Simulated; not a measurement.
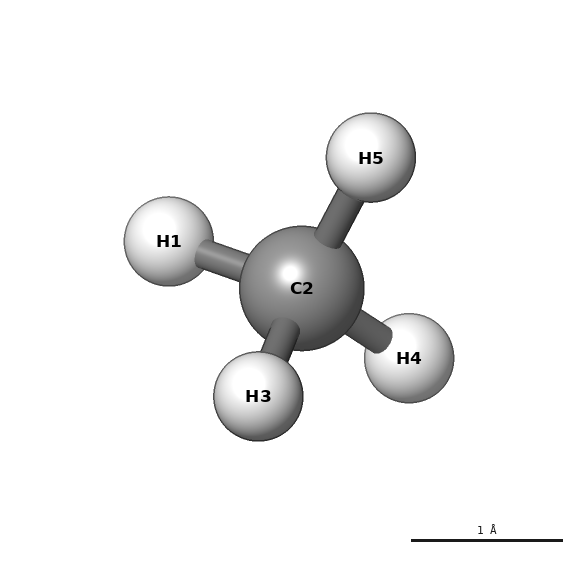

The computed structure is the end point of a PBE0-D4/def2-TZVP optimisation.

Question: What is the geometry at C2?

Answer: C2 has 4 neighbours (H1 at 1.09, H3 at 1.09, H4 at 1.09, H5 at 1.09 Å); the arrangement is tetrahedral.

Cost: a run of the PBE0-D4/def2-TZVP relaxation behind this (5 atoms in its input) took 0.8 s of wall time on 4 threads of Arm Neoverse V1. The host was shared with other jobs. The program was a development build.
